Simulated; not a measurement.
# Counting the atoms in a cell of CsBr

CsBr (space group F4̄3m, No. 216), with a = 8.017 Å. Cell and atoms were relaxed with PBEsol.

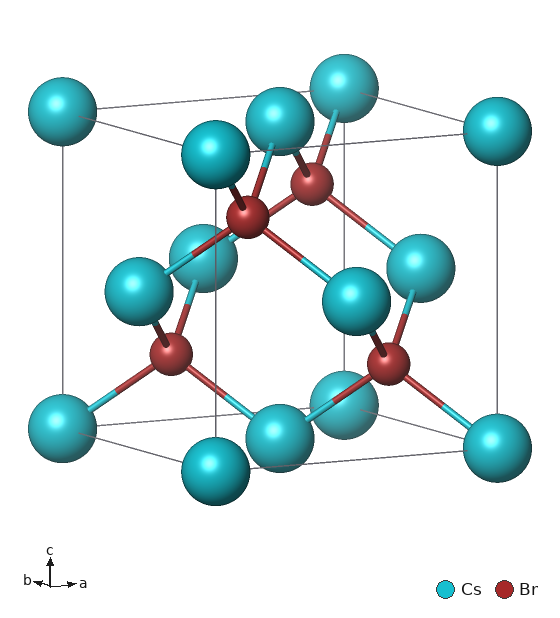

An atom on a face belongs half to this cell, one on an edge a quarter and one at a corner an eighth, since the neighbouring cells share it. That gives:

```
element        place  drawn  share of each  atoms
     Cs  at a corner      8            1/8      1
     Cs    on a face      6            1/2      3
     Br       inside      4              1      4
```

So the cell holds 4 Cs and 4 Br, which is four formula units of CsBr.

Its volume is 515.33 Å³ and the atoms in it weigh 851.24 u, so the density is 851.24 × 1.6605 / 515.33 = 2.74 g/cm³.

This arrangement was built for the calculation; it isn't taken from a measured crystal.

Cost of the run (cell relaxation, PBEsol, CsBr, 2 atoms, k-mesh 6×6×6, cutoff 420 eV): 3.5 s of wall time on 4 threads of Arm Neoverse V2, shared host.
